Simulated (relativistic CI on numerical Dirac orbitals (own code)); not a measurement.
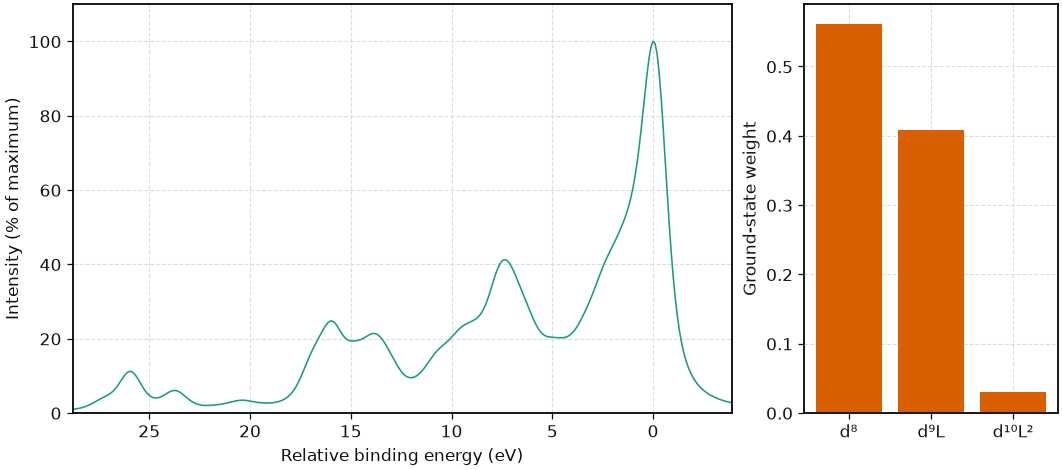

3p photoemission of nominal Cu³⁺ (d⁸) with Δ = 0.9, U_dd = 7.1, U_pd = 8.1, 10Dq = 0.3 (ligand 0.8), V(eg) = 2.4, V(t2g) = −1.16 eV, final-state hopping scaled by 1. Charge-transfer multiplet model of a cubic metal–ligand cluster, up to 2 ligand holes (L), atomic integrals computed for Dirac–Coulomb–Breit ions and scaled by 0.8, 20 K, Voigt broadening (Lorentzian 0.9 eV, Gaussian 0.8 eV). Energies are counted from the highest peak in the lower part of the range.

Describe the spectrum and the ground state.

The main maxima lie at 0.0 eV (100), 7.4 eV (41), 13.9 eV (21), 16.0 eV (25) and 25.9 eV (11), heights in % of the largest. The ground state is 56 % d⁸, 41 % d⁹L and 3 % d¹⁰L², with 8.47 d electrons and S = 1.00.
